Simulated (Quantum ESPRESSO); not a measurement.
# Si/GaAs(110) interfaces, stepped through the in-plane cubic lattice constant, part 2 of 11

Aim: how the results for Si/GaAs(110) interfaces change with the in-plane cubic lattice constant.

Quantum ESPRESSO 7.5; plane-wave DFT, LDA, GBRV ultrasoft pseudopotentials.

So far. Step 2 (Variable-cell relaxation, 5.332 Å):  The last row is no step: it is a fresh SCF in the final cell with a new plane-wave basis, -0 meV from the row before.

## 3. SCF with pw.x, 5.332 Å

A bulk run at that cell gives the reference energy and levels.

The input, m0.first.bulk.in:

```
&control
  prefix = 'm0.first.bulk'
  outdir = './out'
  pseudo_dir = './pseudo'
  calculation = 'scf'
  tprnfor = .true.
/
&system
  ibrav = 0
  nat = 4
  ntyp = 1
  ecutwfc = 40
  ecutrho = 200
  occupations = 'smearing'
  smearing = 'fd'
  degauss = 0.002
  nbnd = 12
/
&electrons
  conv_thr = 1e-09
  mixing_beta = 0.4
  electron_maxstep = 120
/
ATOMIC_SPECIES
  Si  28.0850  si_lda_v1.uspp.F.UPF
CELL_PARAMETERS angstrom
  5.33200000000000 0.00000000000000 0.00000000000000
  0.00000000000000 3.77029335700000 0.00000000000000
  0.00000000000000 0.00000000000000 3.86153465600000
ATOMIC_POSITIONS crystal
  Si  -0.001741014700 0.000000000000 0.000000000000
  Si  0.251741016400 0.500000000000 0.000000000000
  Si  0.498258981300 0.500000000000 0.500000000000
  Si  0.751741017000 0.000000000000 0.500000000000
K_POINTS automatic
  6 8 8 0 0 0
```

Command:

```sh
$ OMP_NUM_THREADS=1 mpirun -n 4 pw.x -nk 4 -in m0.first.bulk.in > m0.first.bulk.out
```

The log of the run:

```text
[banner, memory and clock lines left out]
Program PWSCF v.7.5 starts
[citation notice left out]

[...]
Message from routine setup:
[...]
bravais-lattice index     =            0
     lattice parameter (alat)  =      10.0760  a.u.
     unit-cell volume          =     523.8679 (a.u.)^3
     number of atoms/cell      =            4
     number of atomic types    =            1
     number of electrons       =        16.00
     number of Kohn-Sham states=           12
     kinetic-energy cutoff     =      40.0000  Ry
     charge density cutoff     =     200.0000  Ry
     scf convergence threshold =      1.0E-09
     mixing beta               =       0.4000
     number of iterations used =            8  plain     mixing
     Exchange-correlation= SLA  PZ   NOGX NOGC
                           (   1   1   0   0   0   0   0)

[...]
PseudoPot. # 1 for Si read from file:
     ./pseudo/si_lda_v1.uspp.F.UPF
     Pseudo is Ultrasoft + core correction, Zval =  4.0
     Generated by new atomic code, or converted to UPF format
     Using radial grid of  899 points,  6 beta functions with:
                l(1) =   0
                l(2) =   0
                l(3) =   1
                l(4) =   1
                l(5) =   2
                l(6) =   2
     Q(r) pseudized with  8 coefficients,  rinner =    0.900   0.900   0.900
                                                       0.900   0.900

     atomic species   valence    mass     pseudopotential
     Si                4.00    28.08500     Si( 1.00)

      4 Sym. Ops. (no inversion) found

[...]
number of k points=   100  Fermi-Dirac smearing, width (Ry)=  0.0020

     Number of k-points >= 100: set verbosity='high' to print them.

     Dense  grid:    24929 G-vectors     FFT dimensions: (  45,  36,  36)

     Smooth grid:    17961 G-vectors     FFT dimensions: (  45,  30,  30)

     Initial potential from superposition of free atoms

     starting charge      15.9976, renormalised to      16.0000
     Starting wfcs are   16 randomized atomic wfcs

     per-process dynamical memory:    30.5 Mb

     Self-consistent Calculation

     iteration #  1     ecut=    40.00 Ry     beta= 0.40
     Davidson diagonalization with overlap
     ethr =  1.00E-02,  avg # of iterations =  3.3

     Threshold (ethr) on eigenvalues was too large:
     Diagonalizing with lowered threshold

     Davidson diagonalization with overlap
     ethr =  7.16E-04,  avg # of iterations =  1.6

     total energy              =     -38.52518803 Ry
     estimated scf accuracy    <       0.12184159 Ry

     iteration #  2     ecut=    40.00 Ry     beta= 0.40
[...]
total energy              =     -38.51693208 Ry
     estimated scf accuracy    <       0.03213833 Ry

     iteration #  3     ecut=    40.00 Ry     beta= 0.40
[...]
total energy              =     -38.51947589 Ry
     estimated scf accuracy    <       0.00062997 Ry

     iteration #  4     ecut=    40.00 Ry     beta= 0.40
[...]
total energy              =     -38.51974959 Ry
     estimated scf accuracy    <       0.00008162 Ry

     iteration #  5     ecut=    40.00 Ry     beta= 0.40
[...]
total energy              =     -38.51977085 Ry
     estimated scf accuracy    <       0.00000081 Ry

     iteration #  6     ecut=    40.00 Ry     beta= 0.40
[...]
total energy              =     -38.51977271 Ry
     estimated scf accuracy    <       0.00000060 Ry

     iteration #  7     ecut=    40.00 Ry     beta= 0.40
[...]
total energy              =     -38.51977278 Ry
     estimated scf accuracy    <       0.00000001 Ry

     iteration #  8     ecut=    40.00 Ry     beta= 0.40
[...]
End of self-consistent calculation

     Number of k-points >= 100: set verbosity='high' to print the bands.

     the Fermi energy is     6.5235 ev

!    total energy              =     -38.51977279 Ry
     estimated scf accuracy    <          4.2E-10 Ry
     smearing contrib. (-TS)   =      -0.00000434 Ry
     internal energy E=F+TS    =     -38.51976845 Ry

     The total energy is F=E-TS. E is the sum of the following terms:
     one-electron contribution =      10.56792448 Ry
     hartree contribution      =       2.17489981 Ry
     xc contribution           =     -17.31709030 Ry
     ewald contribution        =     -33.94550244 Ry

     convergence has been achieved in   8 iterations

     Forces acting on atoms (cartesian axes, Ry/au):

     atom    1 type  1   force =     0.00009287    0.00000000    0.00000000
     atom    2 type  1   force =    -0.00009083    0.00000000    0.00000000
     atom    3 type  1   force =     0.00009731    0.00000000    0.00000000
     atom    4 type  1   force =    -0.00009936    0.00000000    0.00000000

     Total force =     0.000190     Total SCF correction =     0.000005

[...]
```

Elapsed: 12 s, on 4 MPI ranks of Arm Neoverse V1, shared host; peak memory 0.32 GiB.

Read from the output:

```
free energy                          : -524.0882 eV
Fermi energy                         : 6.524 eV
valence top, on the run's zero       : 6.428 eV
conduction bottom, on the run's zero : 6.640 eV
gap by band count                    : 0.2120 eV
```

## 4. Electrostatic potential, 5.332 Å

plot_num = 11 writes the bare and Hartree potential, from which vacuum levels or, in a crystal, the mean potential are read.

The input, m0.first.bulk.pot.in:

```
&inputpp
  prefix = 'm0.first.bulk'
  outdir = './out'
  filplot = 'm0.first.bulk.pot.dat'
  plot_num = 11
/
```

Command:

```sh
$ OMP_NUM_THREADS=1 mpirun -n 4 pp.x -in m0.first.bulk.pot.in > m0.first.bulk.pot.out
```

The log of the run:

```text
[banner, memory and clock lines left out]
Program POST-PROC v.7.5 starts

          URL

     ./out/m0.first.bulk.save/

     IMPORTANT: XC functional enforced from input :
     Exchange-correlation= PZ
                           (   1   1   0   0   0   0   0)
     Any further DFT definition will be discarded
     Please, verify this is what you really want

     Calling punch_plot, plot_num =  11
     Writing data to file  m0.first.bulk.pot.dat
     Message from routine chdens:
     namelist plot not found or invalid, exiting
```

Wall time 0.72 s (4 MPI ranks); peak memory 0.09 GiB; 2.6 s of CPU time.

Electrostatic potential energy of an electron; zero at the highest filled level of the SCF mesh. Potential energy, planar mean against z:

| z (Å) | potential energy, planar mean (eV) |
| --- | --- |
| 0.0 | -9.85 |
| 0.5 | -4.78 |
| 1.0 | -0.727 |
| 1.5 | -5.84 |
| 2.0 | -9.66 |
| 2.5 | -3.75 |
| 3.0 | -0.866 |
| 3.5 | -6.86 |

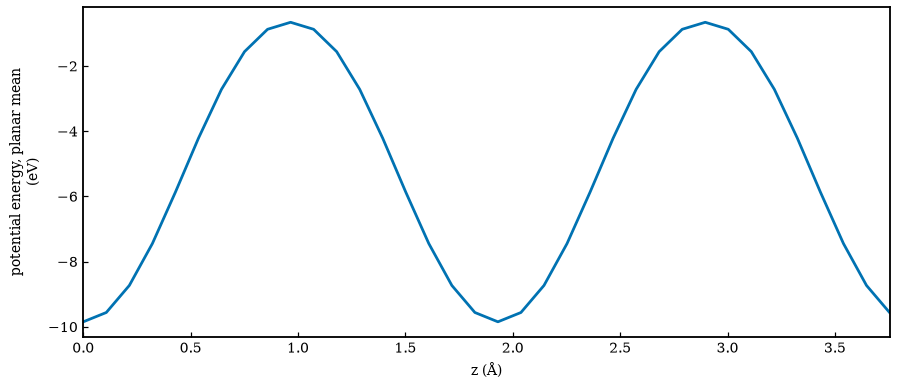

Potential energy, planar mean, plotted against z.

(Part 2 of 11 ends here.)

[Logs are printed without paths, hosts, clocks, repeated set-up lines and the standing remarks that a program may print on its own settings, such as how far it seeks lower states.]

[Hosts, paths, dates, database ids (printed as entryN), source tags and the programs' standing remarks are cut or masked in the printed files.]

[Maps of the electrostatic potential energy from the unnamed code leave out the sawtooth potential of an applied field or a dipole correction, so their vacuum need not be flat; planar profiles and work functions include it.]
